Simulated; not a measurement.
# Tl2Se: band-structure calculation

- system: Tl2Se (Fm-3m, 3 atoms in the cell)
- method: DFT, PBE, all-electron PAW with datasets made for the crystal, scalar-relativistic, no spin polarisation

It belongs to a series of runs on one base structure; here: datasets made for the crystal in place of LAPW.

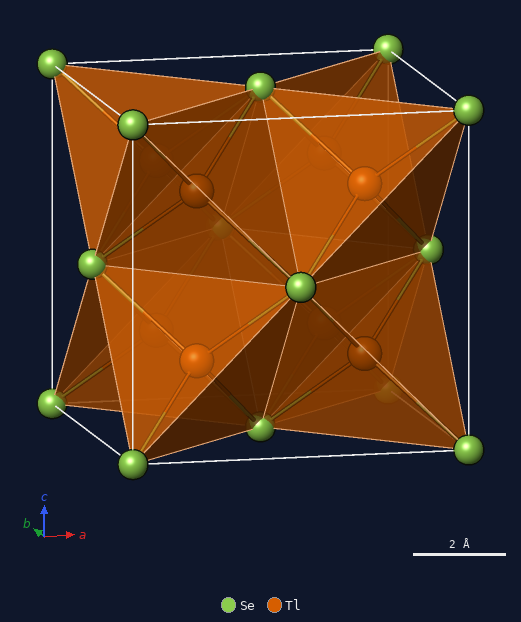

Fig. 1: The input geometry (polyhedral view of the cell 4 times as large as that of the calculation, set on its symmetry axes, seen slightly off an axis; polyhedra are completed across the faces of the cell).

**Results in brief**

- outcome: converged
- space group (tolerance 0.01 Å): Fm-3m (225)
- electrons in bands (core shells apart): 32
- free energy: −1167679.0389 eV
- Fermi energy: 9.391 eV
- pressure: 0.04 GPa
- field gradient V_zz (10²¹ V/m²): zero at all sites
- largest force (length of the vector): under 0.001 eV/Å
- hardware: 1 thread of an x86-64 CPU, shared host
- wall time: 24 s
- peak memory: 0.55 GiB

**Notes**

The program warns: the field gradients leave out spin–orbit coupling. Spin–orbit coupling is left out, which matters for Tl.

**Input file**
```yaml
crystal:
  lattice:
    - [0.0, 3.7798283956, 3.7798283956]
    - [3.7798283956, 0.0, 3.7798283956]
    - [3.7798283956, 3.7798283956, 0.0]
  atoms:
    - { symbol: Se, position: [0.0, 0.0, 0.0] }
    - { symbol: Tl, position: [0.25, 0.25, 0.25] }
    - { symbol: Tl, position: [0.75, 0.75, 0.75] }
kpoints:
  mp_grid: { grid: [10, 10, 10] }
  band_path:
    path:
      - [0.0, 0.0, 0.0]
      - [0.5, 0.0, 0.5]
      - [0.625, 0.25, 0.625]
      - [0.375, 0.375, 0.75]
      - [0.0, 0.0, 0.0]
      - [0.5, 0.5, 0.5]
      - [0.5, 0.25, 0.75]
      - [0.5, 0.0, 0.5]
    npoints: 8
scf:
  occupations: { method: fermi_dirac, width: 0.03 }
hamiltonian:
  xc: pbe
  pseudopotentials: { kind: all_electron, datasets: crystal }
output:
  forces: true
  stress: true
  eigenvalues: true
  efg: { contact_densities: true }
```

Command:
```bash
dft run input.yaml --threads 1 --pin off --max-ram 3072MiB --backend cpu --events-out ev --progress --plain --runs-dir out
```

**Log**
```
hamiltonian.pseudopotentials.datasets: crystal makes datasets for this crystal and solves the spheres of its atoms anew in each pass: cutoff 240.0 eV, the density's 960.0 eV; recipe 9c60a9f4a4b8.33, for an error of 0.50 meV an atom under PBE, 1.5 meV for the cell; an energy difference from a run of another recipe may be off by several times the error for the cell, under r2SCAN by more, where some 0.1 meV an atom stays at smaller errors; Se in spheres of 1.376 Å, 6 of its electrons in bands; Tl in spheres of 1.376 Å, 13 of its electrons in bands
Tl: output.efg is read without spin–orbit coupling, which moves field gradients at and beside such atoms by some per cent and up to a factor of two; PAW files take it under magnetization.noncollinear and magnetization.spin_orbit
Engine: dft, x86_64-unknown-linux-gnu
Pseudopotentials: kind: all_electron
Pseudopotential: Se, paw, valence charge 6, recommended cutoff 240 eV (normal), crystal/all_electron/pbe/scalar/gaussian/Se, Koelling and Harmon's equation, gaussian nucleus
Pseudopotential: Tl, paw, valence charge 13, recommended cutoff 240 eV (normal), crystal/all_electron/pbe/scalar/gaussian/Tl, Koelling and Harmon's equation, gaussian nucleus
Functional definition: PBE
  parameter kappa = 0.804
  parameter beta = 0.06672455060314922
  exchange = pbe_x(kappa = kappa, mu = beta*pi^2/3)
  correlation = pbe_c(beta = beta)
Crystal: 3 atoms, lattice volume = 108.006 Å³
Basis set: ecut = 240 eV, 941 PW (Γ), exchange–correlation on 60×60×60 points (8 copies of the dense FFT grid, shifted against one another)
Bands: 20, of which v1, the nominal top of the filled ones, is band 16 counted from 1 (15 counted from 0)
Symmetry: 48 space group operations
Space group: Fm-3m (ITA 225), of the structure as read, at distance tolerance 4.8e-5 Å
k-points: 47 of 1000
Non-local potential: Se, projectors of the file, l = 0: 1, l = 1: 1
Non-local potential: Tl, projectors of the file, l = 0: 1, l = 1: 1, l = 2: 2
PAW form: soft (Blöchl's): semilocal exchange-correlation on the pseudo side does not see the compensation charge
PAW one-centre angular grid: Se, 110 points (default); XC on its mesh's 1903 points in the sphere
PAW one-centre angular grid: Tl, 590 points (default); XC on its mesh's 1811 points in the sphere
Initial density: superposition of atomic densities (neutral atoms: chi_scale 0, normalization atom)
Initial wavefunctions: pseudopotential atomic-orbital guess
Functional: x = pbe(κ = 0.804, μ = 0.2195149727645171), c = pbe(β = 0.06672455060314922)
iter 1 solved again at ethr=6.73e-3 eV; its pass at ethr=1.00e-1 eV (dr2=2.16e0 eV) is discarded
SCF iter   1: F=—  HF=-1167679.642257 eV  |F-HF|=—  |Δ(HF+E_count)|=         —  Δρ=2.40e-2  dr2=2.23e0  ethr=6.73e-3  ⟨swp⟩=2.9  Hψ=4474  notcnv=0
preconditioner: auto → none  [insulator: Δε(μ)=0.208 eV  Ē_g=11.237 eV  σ=0.030 eV  W_gap=0.94  n_scr=14 (ndim 8)  ℏωp=20.2 eV  f_vac=0.039  D(μ)=0.01/eV (n_scr^D=0)  ε∞_Penn≈4.2]
SCF iter   2: F=—  HF=-1167679.254886 eV  |F-HF|=—  |Δ(HF+E_count)|=   3.87e-1  Δρ=1.91e-2  dr2=9.33e-1  ethr=6.73e-3  ⟨swp⟩=3.4  Hψ=2330  notcnv=0  defer=1
iter 3 solved again at ethr=8.89e-5 eV; its pass at ethr=2.92e-3 eV (dr2=2.84e-2 eV) is discarded
SCF iter   3: F=—  HF=-1167679.038228 eV  |F-HF|=—  |Δ(HF+E_count)|=   2.17e-1  Δρ=4.15e-3  dr2=2.91e-2  ethr=8.89e-5  ⟨swp⟩=2.1  Hψ=4379  notcnv=0
SCF iter   4: F=—  HF=-1167679.035896 eV  |F-HF|=—  |Δ(HF+E_count)|=   2.33e-3  Δρ=1.10e-3  dr2=4.16e-3  ethr=8.89e-5  ⟨swp⟩=3.2  Hψ=2180  notcnv=0  defer=3
SCF iter   5: F=—  HF=-1167679.038935 eV  |F-HF|=—  |Δ(HF+E_count)|=   3.04e-3  Δρ=1.12e-4  dr2=2.02e-5  ethr=1.30e-5  ⟨swp⟩=3.0  Hψ=2232  notcnv=0  defer=1
SCF iter   6: F=—  HF=-1167679.038948 eV  |F-HF|=—  |Δ(HF+E_count)|=   1.30e-5  Δρ=1.24e-4  dr2=5.50e-5  ethr=6.30e-8  ⟨swp⟩=3.8  Hψ=2087  notcnv=0  defer=1
SCF iter   7: F=—  HF=-1167679.038937 eV  |F-HF|=—  |Δ(HF+E_count)|=   1.08e-5  Δρ=3.64e-5  dr2=4.25e-6  ethr=6.30e-8  ⟨swp⟩=3.3  Hψ=1937  notcnv=0
SCF iter   8: F=-1167679.038936 eV  HF=-1167679.038936 eV  |F-HF|=3.70e-8  |Δ(HF+E_count)|=   1.18e-6  Δρ=4.36e-6  dr2=4.08e-8  ethr=1.33e-8  ⟨swp⟩=3.0  Hψ=1882  notcnv=0
SCF 1 converged in 8 iterations: F = -1167679.038936 eV  dr2 = 4.08e-8
  Residual-converged pass: ⟨swp⟩=4.5  Hψ=2563  notcnv=0  max |occ|·‖R‖ = 6.3e-6 eV (tolerance 6.5e-6 eV)  dr2=3.90e-8  dr2_onsite=3.33e-8  max |Δocc| = 3.4e-9
  greatest PAW one-centre occupation: 0.962 electrons in one spin orbital (limit 2), on the Tl atom at site 2 (counted from 0), in its partial waves of l = 2
```

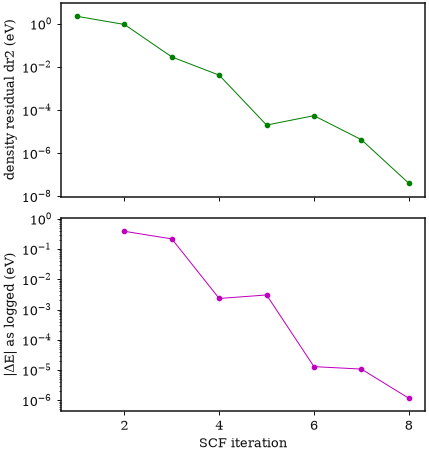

Fig. 2: Convergence of the self-consistent field: density residual dr2 and size of the energy change against the SCF iteration. The residual comes down, with one marked jump up, by a factor of about 2.5, at step 6.

```
NSCF: frozen V_eff on 57 k-points
SCF converged after 8 iterations
Free energy (F): -1167679.038936 eV
Harris-Foulkes:  -1167679.038936 eV  (|F-HF|=3.70e-8)
Internal energy: -1167679.038323 eV  (E = F + TS)
E sigma→0 (E₀):  -1167679.038629 eV
Entropy (-TS):   -0.000612 eV (-0.204 meV/atom)
Past the cutoff: the bands carry plane waves up to 1.75 times it, of which those up to 1.5 times it add -0.000470 eV an atom, each by itself; the spheres take 0.000752 eV an atom off the energy for waves past 1.75 times it
By the cutoff:   a pressure is off by up to 0.008 GPa (1.2 times the spheres' own share and the shells' term, over an atom's volume, and 0.004 GPa: a bound that held against runs at twice the plane waves)
Past the cutoffs: a stress includes 0.0023 GPa for waves and charges beyond them, in addition to the slope of what the spheres take
In the spheres:  the bands' charges fall short by 1.4e-7 e at most (sound up to 1e-3)
Fermi energy:    9.390778 eV
--- Per-component energies (eV) ---
  E_band       = 17.351569
  E_kinetic    = 386.891566
  E_local      = -2058.306953  (includes V_loc(G=0)·N_el)
  E_nonlocal   = 734.770673
  E_hartree    = 927.470485
  E_xc         = -210.081914
  E_vxc        = -245.152694  (∫ρ·V_xc dr)
  E_paw        = -1170760.271472  (= ΣΔE_a)
  E_vpaw       = -6178.493185  (= ΣTr[D̂ρ^β])
  E_ewald      = -2222.210131
  E_smearing   = -0.000612  (= −TS)
  E_closure    = 5522.699422  (closes the sum)
  Σ components = -1167679.038936   (vs F -1167679.038936, Δ=0.00e0)
  The terms above E_closure are by the made datasets' own strengths, without shells solved beside the bands.
--- Forces (eV/Å), atoms counted from 1 ---
  atom   1  Se    -0.00000000     0.00000000     0.00000000
  atom   2  Tl    -0.00000000     0.00000000     0.00000000
  atom   3  Tl    -0.00000000    -0.00000000    -0.00000000
  max |Σ_I F_I| component: 3.70e-17 eV/Å
--- Stress (GPa, compression-positive) ---
        0.038337      -0.000000      -0.000000
       -0.000000       0.038337      -0.000000
        0.000000      -0.000000       0.038337
  P = ⅓ Tr σ = 0.0383 GPa (0.383 kbar)
--- PAW observables at the nuclei: V_zz in 10²¹ V/m², potentials from the cell's mean, atoms counted from 1 ---
  atom   1  Se V_zz =    -0.000000   η = 0.0000   by run symmetry: forbidden
            electrostatic potential = -4710.520690 V   contact ρ = 262963.246928 e/Å³
  atom   2  Tl V_zz =    +0.000000   η = 0.0000   by run symmetry: forbidden
            electrostatic potential = -17129.746404 V   contact ρ = 15274017.570514 e/Å³
  atom   3  Tl V_zz =    +0.000000   η = 0.0000   by run symmetry: forbidden
            electrostatic potential = -17129.746404 V   contact ρ = 15274017.570514 e/Å³
--- Band table (eV; the first three rows and the last of 47) ---
  k-point 0: bands = ["-3.0692", "-2.0323", "-2.0323", "-1.9592", "-1.9592", "-1.9592", "-1.7638", "-1.7638", "-1.7638", "-1.6665", "-1.6665", "3.2994", "5.8613", "7.5933", "7.5933", "7.5933", "10.4172", "10.4172"]
  k-point 1: bands = ["-3.0636", "-2.0242", "-2.0242", "-1.9535", "-1.9535", "-1.9333", "-1.7680", "-1.7676", "-1.7676", "-1.6760", "-1.6760", "3.2563", "5.6887", "7.5398", "7.5398", "7.5987", "10.5302", "10.5302"]
  k-point 2: bands = ["-3.0497", "-2.0005", "-2.0005", "-1.9372", "-1.9372", "-1.8672", "-1.7788", "-1.7788", "-1.7727", "-1.7036", "-1.7036", "3.1537", "5.2053", "7.4157", "7.4157", "7.8367", "10.7979", "10.7979"]
  k-point 46: bands = ["-3.0143", "-1.9699", "-1.9427", "-1.8980", "-1.8448", "-1.8392", "-1.8062", "-1.7922", "-1.7821", "-1.7394", "-1.5540", "3.1475", "3.6131", "6.2734", "7.8933", "8.8141", "9.9565", "11.3367"]
```

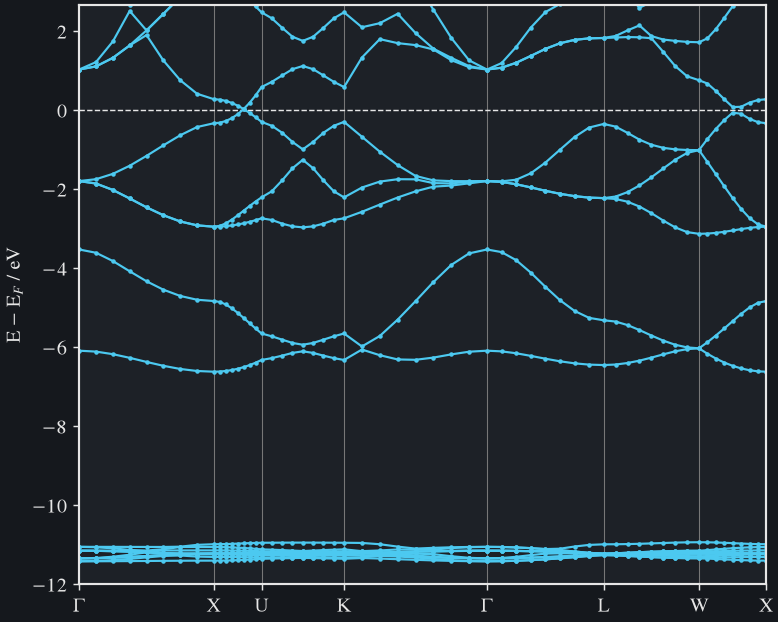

Fig. 3: Band structure along Γ–X–U–K–Γ–L–W–X, with energies from the Fermi level.
